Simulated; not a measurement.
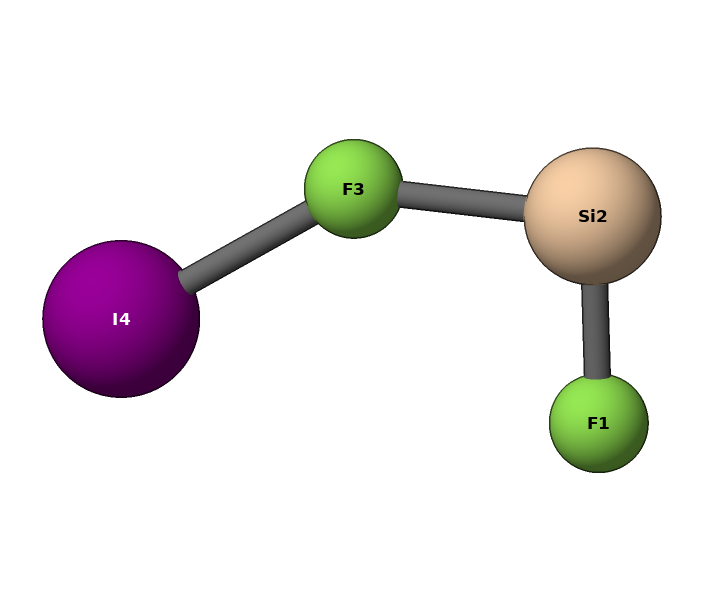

The questions are on Mulliken charges. The species has charge +1 and is a spin singlet. Computed geometry: PBE0-D4/def2-TZVP optimisation. No frequency run is at hand to confirm it as a minimum. Properties computed with RKS PBE0-D4/def2-TZVP, core potentials on I.

Give the Mulliken charges atom by atom.

```json
{"atom": "F1", "value (e)": "−0.18"}
{"atom": "Si2", "value (e)": "0.87"}
{"atom": "F3", "value (e)": "−0.27"}
{"atom": "I4", "value (e)": "0.58"}
```

Mulliken values depend strongly on the basis set and can even reverse the polarity of a bond.

The PBE0-D4/def2-TZVP run behind this (4 atoms in its input) needed 14 s on 2 threads of Intel Xeon Platinum 8488C. The host was shared with other jobs. The program was a development build.
